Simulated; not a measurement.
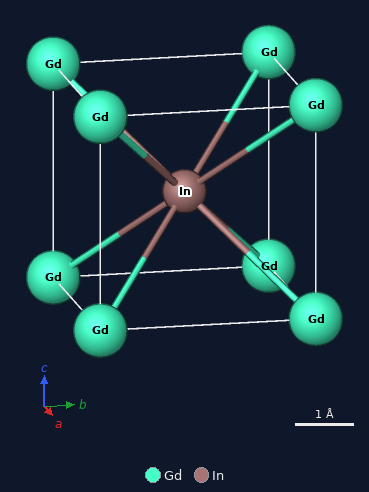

Fig. 1: The input geometry (ball-and-stick view of the cell of the calculation, set on other vectors, seen slightly off an axis). Near neighbours in the crystal (not all of them lie inside the picture): Gd has 8 In at 3.30 Å; In has 8 Gd at 3.30 Å.

**Single-point calculation of GdIn**

- system: GdIn (Pm-3m, 2 atoms in the cell)
- method: DFT PBE+U, scalar-relativistic, plane waves, PAW, Ueff = 6 eV on Gd f, spin-polarised

The structure was built on a prototype by a generator; it need not be a known phase. It belongs to a series of runs on one base structure; here: bulk in the cell of the (1 1 0) plane. Figures and captions count atoms from 1; the log counts them from 0 in places.

### The input
```yaml
crystal:
  lattice:
    - [3.8114449197, 0.0, 0.0]
    - [0.0, 5.3901970977, 0.0]
    - [0.0, 2.6950985488, 2.6950985488]
  atoms:
    - { symbol: Gd, position: [0.0, 0.0, 0.0], spin: 7.94 }
    - { symbol: In, position: [0.5, 0.5, 0.0] }
basis:
  ecutwfc: 420
kpoints:
  mp_grid: { grid: [7, 5, 10] }
hamiltonian:
  xc: pbe
  hubbard: { sites: [{ species: Gd, l: f, u_eff: 6.0 }] }
scf:
  occupations: { method: gaussian, width: 0.1 }
  lower_state_search: "off"
output:
  forces: true
  stress: true
  eigenvalues: true
  hubbard: { sites: [{ species: Gd, l: f }] }
  populations: true
magnetization:
  spin_polarized: true
checkpoint:
  read: start.run
  write: ck
  compress: false
  write_wavefunctions: false
  write_every: 100000
```

Hardware: 4 threads of AMD EPYC (Zen 3), 24 GiB of memory available, shared host.

Launched with:
```bash
dft run input.yaml --threads 4 --pin off --max-ram 10240MiB --backend cpu --events-out ev --progress --plain --runs-dir out
```

### What the program printed
```
Warning: crystal.symmetry: narrowed to the stabiliser of the k-point mesh — unitary ops 48 → 16; excluded 32 operations that carry a point of the 7×5×10 mesh (shift [0, 0, 0]) off the mesh (the run samples exactly the mesh kpoints.mp_grid names, as under crystal.symmetry.detect: false, and its converged state has the mesh's symmetry, not the crystal's; ε∞, the Born charges and the force constants of a linear response (`dielectric:` by the response, `phonons.method: dfpt`) are averaged over those of the crystal's operations that the state keeps within a tolerance, where `mesh_tensors`, `unaveraged_element` or `gamma_mean_max_change_ev_ang2` stands beside them; a row that `dielectric.field_direction` solves alone is averaged likewise, with nothing beside; a Γ-centred mesh of equal divisions is mapped onto itself by every operation and keeps the whole group, as does a half-shifted one under kpoints.further_shifts: images)
Gd: projections on atomic orbitals take those of the free atom [Kr 4d10] 4f7 5s2 5p6 5d1 6s2, of charge +0.00 (hamiltonian.pseudopotentials.projection_atoms); the dataset's partial waves leave at most 2.5e-4 of an orbital's norm unspanned inside its sphere
In: projections on atomic orbitals take those of the free atom [Kr] 4d10 5s2 5p1, of charge +0.00 (hamiltonian.pseudopotentials.projection_atoms); the dataset's partial waves leave at most 3.8e-6 of an orbital's norm unspanned inside its sphere
Engine: dft, x86_64-unknown-linux-gnu
Pseudopotentials: kind: paw
Pseudopotential: Gd, paw, valence charge 18, recommended cutoff 420 eV (normal), Gd.paw
Pseudopotential: In, paw, valence charge 13, recommended cutoff 420 eV (normal), In.paw
Functional definition: PBE
  parameter kappa = 0.804
  parameter beta = 0.06672455060314922
  exchange = pbe_x(kappa = kappa, mu = beta*pi^2/3)
  correlation = pbe_c(beta = beta)
Crystal: 2 atoms, lattice volume = 55.369 Å³
Basis set: ecut = 420 eV, 1045 PW (Γ), exchange–correlation on 54×80×54 points (8 copies of the dense FFT grid, shifted against one another)
Bands: 24, of which v1, the nominal top of the filled ones, is band 16 counted from 1 (15 counted from 0)
Symmetry: 16 space group operations
k-points: 48 of 350
Non-local potential: Gd, projectors of the file, l = 0: 3, l = 1: 2, l = 2: 2, l = 3: 3
Non-local potential: In, projectors of the file, l = 0: 2, l = 1: 2, l = 2: 2, l = 3: 2
PAW form: soft (Blöchl's): semilocal exchange-correlation on the pseudo side does not see the compensation charge
PAW one-centre angular grid: Gd, 590 points (default); XC on 64 Gauss nodes
PAW one-centre angular grid: In, 590 points (default); XC on 64 Gauss nodes
Initial density: read from a saved state, or passed on in memory by an earlier SCF of this step, an earlier step, the calling program or the single point that the run made first
Stability of the state it starts from, as read at its close in the collinear treatment: not read negative (Ritz values of 1 − χ₀K, real part plus size of imaginary part, from 0.88 to 1.1, by its mixing steps under the symmetry group of the SCF that read it); its run was given moments
Starting moments: Σ|m| = 7.94 μB on 1 of 2 sites; this step starts from the density that it was given
Initial wavefunctions: pseudopotential atomic-orbital guess
Functional: x = pbe(κ = 0.804, μ = 0.2195149727645171), c = pbe(β = 0.06672455060314922)
iter 1 solved again at ethr=3.77e-6 eV; its pass at ethr=3.10e-3 eV (dr2=1.17e-3 eV) is discarded
SCF iter   1: F=—  HF=-14930.892632 eV  |F-HF|=—  |Δ(HF+E_count)|=         —  Δρ=8.76e-4 (↑8.76e-4 ↓7.77e-4)  dr2=1.13e-3  dr2_m=1.66e-4  M=7.357 μB ∫|m|=7.455 μB  β_m=0.30  ethr=3.77e-6  ⟨swp⟩=2.3  Hψ=13791  notcnv=0
preconditioner: auto → Kerker (q_TF=auto, 2.477 Å⁻¹)  [metal: Δε(μ)=0.018 eV  Ē_g=14.971 eV  σ=0.100 eV  W_gap=0.10  n_scr=18 (ndim 8)  ℏωp=26.9 eV  f_vac=0.000  D(μ)=1.69/eV (n_scr^D=18)]
spin=Collinear: Kerker preconditioning applied to the charge; magnetization (m = ρ↑ − ρ↓) channel mixes plain (no charge-response kernel on spin).
SCF iter   2: F=—  HF=-14930.892793 eV  |F-HF|=—  |Δ(HF+E_count)|=   1.61e-4  Δρ=7.02e-4 (↑7.02e-4 ↓6.13e-4)  dr2=7.37e-4  dr2_m=1.01e-4  M=7.361 μB ∫|m|=7.457 μB  β_m=0.61  ethr=3.64e-6  ⟨swp⟩=1.0  Hψ=2305  notcnv=0
SCF iter   3: F=—  HF=-14930.893058 eV  |F-HF|=—  |Δ(HF+E_count)|=   2.65e-4  Δρ=1.24e-4 (↑1.24e-4 ↓8.07e-5)  dr2=2.71e-5  dr2_m=1.61e-6  M=7.375 μB ∫|m|=7.464 μB  β_m=0.77  ethr=2.38e-6  ⟨swp⟩=2.0  Hψ=2982  notcnv=0
SCF iter   4: F=—  HF=-14930.893064 eV  |F-HF|=—  |Δ(HF+E_count)|=   5.94e-6  Δρ=3.63e-5 (↑3.63e-5 ↓2.53e-5)  dr2=2.09e-6  dr2_m=1.82e-7  M=7.378 μB ∫|m|=7.466 μB  β_m=0.88  ethr=8.74e-8  ⟨swp⟩=2.1  Hψ=3013  notcnv=0
SCF iter   5: F=-14930.893064 eV  HF=-14930.893064 eV  |F-HF|=2.75e-9  |Δ(HF+E_count)|=   7.17e-7  Δρ=7.40e-6 (↑5.99e-6 ↓7.40e-6)  dr2=8.78e-8  dr2_m=9.78e-9  M=7.378 μB ∫|m|=7.466 μB  ethr=3.23e-10  ⟨swp⟩=5.0  Hψ=11354  notcnv=0
SCF 1 converged in 5 iterations: F = -14930.893064 eV  dr2 = 8.78e-8
  greatest PAW one-centre occupation: 0.999 electrons in one spin orbital (limit 2), on the Gd atom at site 0 (counted from 0), in its partial waves of l = 0
```

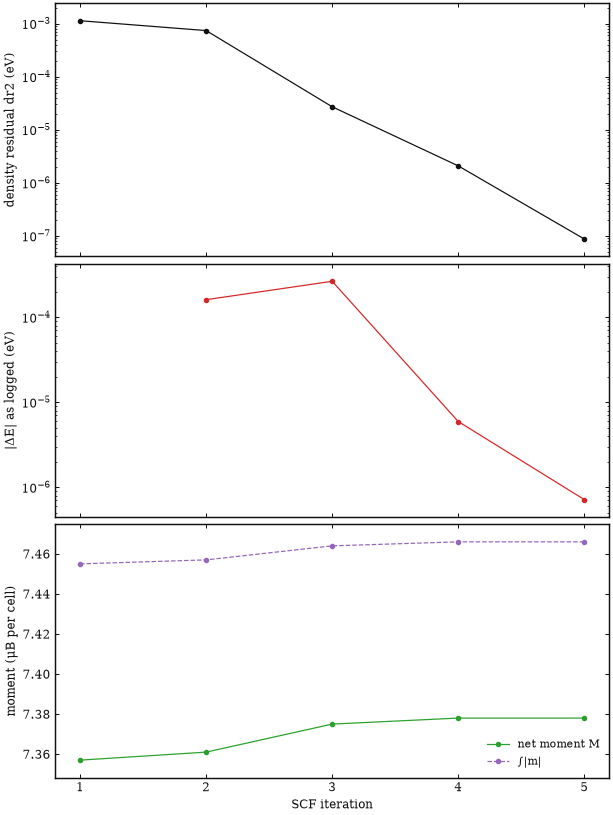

Fig. 2: Convergence of the self-consistent field: density residual dr2, size of the energy change and magnetic moment against the SCF iteration. The residual falls at every step. The net moment stays at 7.4 μB per cell.

```
SCF converged after 5 iterations
Magnetization: 7.3783 μB (19.1891 up, 11.8109 down)
Absolute magnetization: 7.4656 μB (∫|ρ↑−ρ↓|, with the PAW one-centre terms)
Spin contamination: 0.0222 ħ² per cell (⟨S²⟩ above its minimum at these occupations)
Per-site moments (μB) at R_I (Å): [(7.231934480670482, 1.3615833517992757), (-0.032283762042440586, 1.3615833517992757)]
Free energy (F): -14930.893064 eV
Harris-Foulkes:  -14930.893064 eV  (|F-HF|=2.75e-9)
Internal energy: -14930.884470 eV  (E = F + TS)
E sigma→0 (E₀):  -14930.888767 eV
Entropy (-TS):   -0.008595 eV (-4.297 meV/atom)
Fermi energy:    12.480827 eV
--- Per-component energies (eV) ---
  E_band       = -55.477029
  E_kinetic    = 647.574097
  E_local      = -3077.253115  (includes V_loc(G=0)·N_el)
  E_nonlocal   = 650.205772
  E_hartree    = 1250.543371
  E_xc         = -450.411385
  E_vxc        = -354.543167  (∫ρ·V_xc dr)
  E_hubbard    = 0.049610  (on-site DFT+U / exact-exchange correction)
  E_vhub       = -20.930902  (the Hubbard potential's part of the band-sum identity)
  E_paw        = -10600.328334  (= ΣΔE_a)
  E_vpaw       = -401.615938  (= ΣTr[D̂ρ^β])
  E_aug_tail   = 0.000026  (compensation charges beyond the density's cutoff)
  E_ewald      = -3351.264512
  E_smearing   = -0.008595  (= −TS)
  E_closure    = -0.000000  (closes the sum)
  Σ components = -14930.893064   (vs F -14930.893064, Δ=0.00e0)
--- Forces (eV/Å), atoms counted from 1 ---
  atom   1  Gd     0.00000000     0.00000000     0.00000000
  atom   2  In     0.00000000    -0.00000000    -0.00000000
  max |Σ_I F_I| component: 2.37e-30 eV/Å
--- Stress (GPa, compression-positive) ---
       -0.263733       0.000000       0.000000
        0.000000       0.060947      -0.000000
        0.000000      -0.000000       0.060947
  P = ⅓ Tr σ = -0.0473 GPa (-0.473 kbar)
--- Band table (eV; the first three rows and the last of 96) ---
  k-point 0 ↑: bands = ["-33.4025", "-10.6630", "-10.6630", "-10.6607", "-1.9514", "-1.9474", "-1.8777", "-1.8777", "-1.8746", "3.8734", "3.8741", "3.8741", "3.8905", "3.8905", "3.8915", "3.9024", "4.4922", "11.6282", "11.6343", "15.4923", "15.4960", "15.4960", "15.6027", "15.6041"]
  k-point 1 ↑: bands = ["-33.4006", "-10.6861", "-10.6823", "-10.6575", "-1.9443", "-1.9299", "-1.8815", "-1.8786", "-1.8770", "3.8749", "3.8750", "3.8774", "3.8854", "3.8882", "3.8951", "3.9026", "4.7524", "11.5830", "11.6355", "13.8671", "14.3991", "15.4350", "15.5753", "16.2697"]
  k-point 2 ↑: bands = ["-33.3956", "-10.7421", "-10.7324", "-10.6483", "-1.9270", "-1.8939", "-1.8916", "-1.8842", "-1.8798", "3.8727", "3.8733", "3.8794", "3.8864", "3.8876", "3.8978", "3.9071", "5.4710", "11.1735", "11.4714", "12.8534", "13.7481", "15.0421", "15.7804", "16.3870"]
  k-point 47 ↓: bands = ["-30.2109", "-8.5453", "-8.5267", "-8.2730", "-1.9627", "-1.9222", "-1.9199", "-1.8876", "-1.7826", "7.3370", "10.9860", "11.3020", "12.9186", "14.6799", "15.0716", "15.1055", "15.2003", "15.2018", "15.2474", "15.2865", "15.3265", "15.3958", "16.4878", "18.1853"]
Occupation matrices written to [file]
--- Löwdin populations: 2 sites ---
  site symbol       q [e]    m [muB]
     0     Gd     17.6196     7.4458
     1     In     13.3513    -0.0690
  spilling = 0.000937 (of n_electrons = 31.000000)
--- Occupation matrices: 1 shell (run DFT+U table (all-electron-ortho-atomic); ε = 8.91e-4) ---
  Gd0 f_4F: site group Oh (m-3m)
  Gd0 f_4F up     Tr n = 6.9967  λ = 0.999 0.999 0.999 0.999 1.000 1.000 1.000  [7× z3 0.14 (T1u 0.43) T1u(0.43)]
  Gd0 f_4F dn     Tr n = 0.0133  λ = 0.001 0.001 0.001 0.002 0.003 0.003 0.003  [3× z(x2-y2) 0.31 (T1u 1.00) T1u(1.00) | 4× xyz 0.25 (T2u 0.75) T2u(0.75)]
  Tr n, λ and their labels are of the run-group-symmetrised matrices; stabiliser: 48 of 96 elements of G0×{1,Θ} (closed), max defect 4.0e-5 at τ = 1.9e-4
```

### File populations.tsv
```
# site	symbol	l	j	q_up	q_dn
# orbitals = lowdin
# n_electrons = 31.000000
# spilling = 0.000937
# projection_atom_Gd: [Kr 4d10] 4f7 5s2 5p6 5d1 6s2
# projection_atom_In: [Kr] 4d10 5s2 5p1
0	Gd	0_5S	-	0.974059	0.977924
0	Gd	0_6S	-	0.231436	0.193771
0	Gd	1_5P	-	2.986625	2.979306
0	Gd	2_5D	-	1.342702	0.920424
0	Gd	3_4F	-	6.997885	0.015509
1	In	0_5S	-	0.587906	0.612572
1	In	1_5P	-	1.065386	1.111219
1	In	2_4D	-	4.987841	4.986382
```

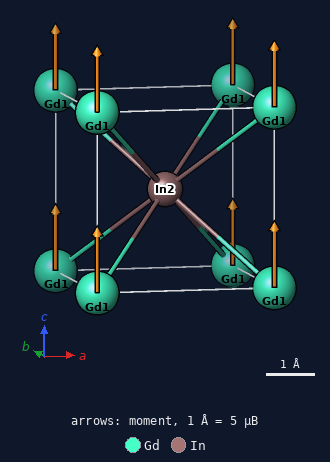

Fig. 3: Magnetic moments of the sites as orange arrows (ball-and-stick view of the cell of the calculation, set on other vectors, seen slightly off an axis; atoms are numbered from 1 in the order of the input); small moments hardly show. The run is collinear, so the axis drawn is arbitrary. Site moments: Gd1 (7.23 μB). They are counted near the atoms and needn't add up to the moment of the cell.

### Summary

```tsv
quantity	value
outcome	converged
space group (tolerance 0.01 Å)	Pm-3m (221)
electrons treated	31
free energy	−14930.8931 eV
Fermi energy	12.481 eV
gap on the k-point mesh	none (metallic)
net moment of the cell	7.38 μB
integrated absolute moment	7.47 μB
pressure	−0.05 GPa
largest force (length of the vector)	under 0.001 eV/Å
wall time	2.4 s (CPU time 8 s)
peak memory	0.57 GiB
```

The electronic state found may not be the lowest one. Warnings of the run: the state was not tested for a lower one; the k-point mesh lowers the symmetry that the run can use. DFT+U on an f shell has many self-consistent states, and spin–orbit coupling is left out here.
